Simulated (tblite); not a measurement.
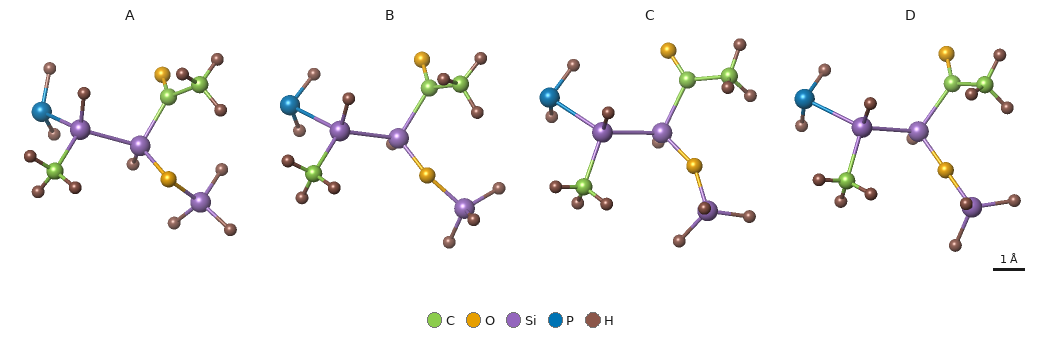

4 geometries from one relaxation of C$_{3}$H$_{13}$O$_{2}$PSi$_{3}$, in shuffled order. A ball-and-stick model, seen face on.

Computed with tblite 0.8.0, GFN2-xTB geometry optimisation, gas phase. 

**Put them in the order of the run, from the start to the converged end.**

A, B, D, C. They are steps 0, 45, 109, 232, at +41.4 kcal/mol, +3.47 kcal/mol, +0.92 kcal/mol relative to the last. Over 232 geometry steps the energy falls by 41.4 kcal/mol. The largest move after the best rigid fit is that of an H atom, 2.37 Å. Largest moves by element: H 2.37 Å, Si 1.02 Å, O 0.98 Å, P 0.97 Å, C 0.89 Å. Some distances before and after: Si–Si 2.714 → 3.167 Å, Si–Si 2.198 → 2.326 Å, O–Si 1.726 → 1.625 Å, H–P 1.474 → 1.382 Å. Among the angles between lasting bonds that change: Si–O–Si 104.4° → 153.9°, Si–P–H 110.2° → 95.3°, Si–P–H 108.4° → 94.4°. Among other motions, groups turn about O–Si by about 110°, O–Si by about 90°, P–Si by about 35°.

Run time: the GFN2-xTB geometry optimisation behind this (22 atoms in its input) took 13 s of wall time on one thread of Intel Xeon at 2.5 GHz, with a peak memory of 0.19 GiB. The host was shared with other jobs, which can slow a run.
